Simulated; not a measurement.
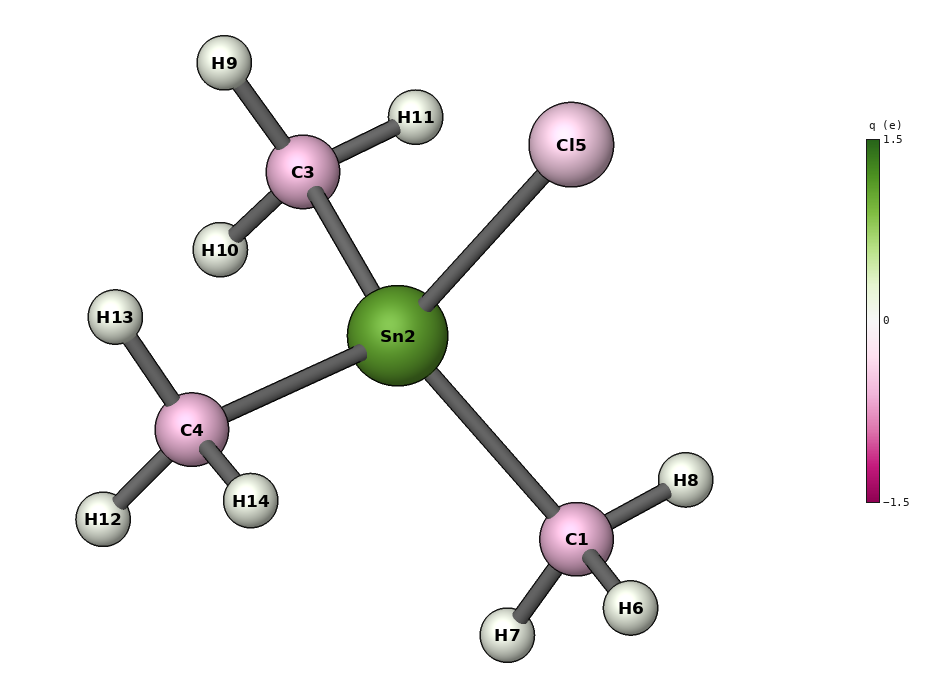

Atoms are coloured by their Mulliken charges. The computed structure is the end point of a PBE0-D4/def2-TZVP optimisation. Properties computed with RKS B3LYP-D4/def2-TZVPP, core potentials on Sn.

Give the Mulliken charges atom by atom.

```
atom  value (e)
  C1      −0.58
 Sn2       1.07
  C3      −0.58
  C4      −0.58
 Cl5      −0.43
  H6       0.13
  H7       0.11
  H8       0.13
  H9       0.13
 H10       0.11
 H11       0.13
 H12       0.11
 H13       0.13
 H14       0.13
```

Mulliken values depend strongly on the basis set and can even reverse the polarity of a bond.

Time and hardware: the B3LYP-D4/def2-TZVPP single point behind this needed 12 s on one NVIDIA H100 GPU, with 2 threads of AMD EPYC 7R13. Shared host and GPU; development build.
